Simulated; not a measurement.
# Single-point calculation, with input and output: SrOs2

System: SrOs2 (P6/mmm, 3 atoms in the cell).
Method: DFT, PBE, plane waves, PAW.

The structure was made by swapping elements on the sites of another compound; it need not be a known phase.

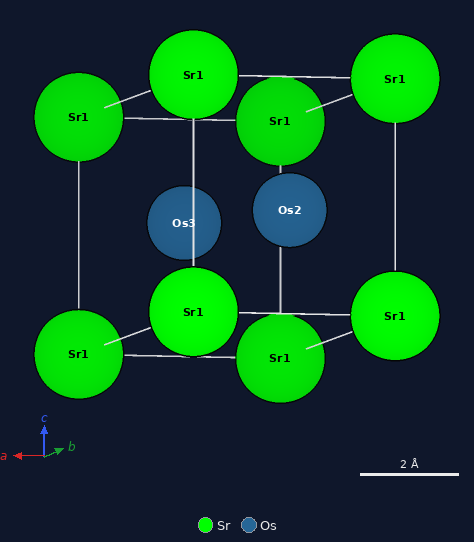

Fig. 1: The structure (spheres-only view of the cell of the calculation, seen at an oblique angle; atoms are numbered from 1 in the order of the input).

**Input**
```yaml
crystal:
  lattice:
    - [4.1464212902, 0.0, 0.0]
    - [-2.0732106451, 3.5909061721, 0.0]
    - [0.0, 0.0, 5.027261487]
  atoms:
    - { symbol: Sr, position: [0.0, 0.0, 0.0] }
    - { symbol: Os, position: [0.3333333333, 0.6666666667, 0.5] }
    - { symbol: Os, position: [0.6666666667, 0.3333333333, 0.5] }
basis:
  ecutwfc: 420
kpoints:
  mp_grid: { grid: [12, 12, 10] }
hamiltonian:
  xc: pbe
scf:
  occupations: { method: gaussian, width: 0.1 }
  max_iter: [1, 2]
output:
  forces: true
  eigenvalues: true
  stress: true
```

Machine: 1 thread of Arm Neoverse V2, 24 GiB of memory available, shared host.

Run as:
```bash
dft run input.yaml --threads 1 --pin off --max-ram 2560MiB --backend cpu --events-out ev --progress --plain --runs-dir out
```

**Log**
```
Error: YAML parse error: error: line 18 column 13: expected string scalar
  --> <input>:18:13
   |
16 | scf:
17 |   occupations: { method: gaussian, width: 0.1 }
18 |   max_iter: [1, 2]
   |             ^ expected string scalar
19 | output:
20 |   forces: true
   |
```

**What the run reported**

| quantity | value |
| --- | --- |
| outcome | refused by the program |
| space group (tolerance 0.01 Å) | P6/mmm (191) |

This input holds a deliberate fault: a value of the wrong type. The program refused the input: “YAML parse error: error: line 18 column 13: expected string scalar --> <input>:18:13 | 16 | scf: 17 | occupations: { method: gaussian, width: 0.1 } 18 | max_iter: [1, 2] | ^ expected string scalar 19 | output: 20 | forces: true |”

The run behind this (3 atoms in its input) lasted 0.02 s of wall time on one thread of Arm Neoverse V2. The machine was shared with other jobs. The program was a development build.
